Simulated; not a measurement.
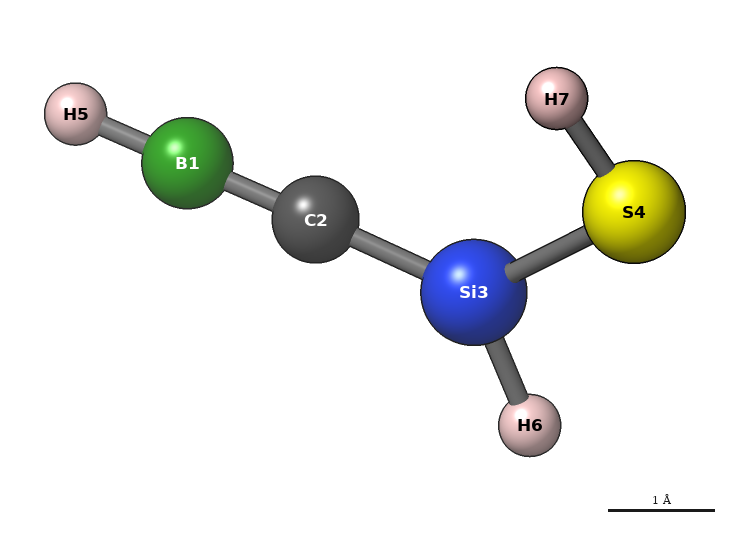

Computed geometry: PBE0-D4/def2-TZVP optimisation. No frequency run is at hand to confirm it as a minimum.

Estimate the angles C2–B1–H5, B1–C2–Si3, C2–Si3–S4, C2–Si3–H6, S4–Si3–H6, Si3–S4–H7.

```tsv
angle	degrees
C2–B1–H5	179.9
B1–C2–Si3	178.8
C2–Si3–S4	126.5
C2–Si3–H6	127.5
S4–Si3–H6	106.1
Si3–S4–H7	92.8
```

Run time: the PBE0-D4/def2-TZVP run behind this (7 atoms in its input) took 20 s (wall time) on 2 threads of Arm Neoverse V1. The host was shared with other jobs. The program was a development build.
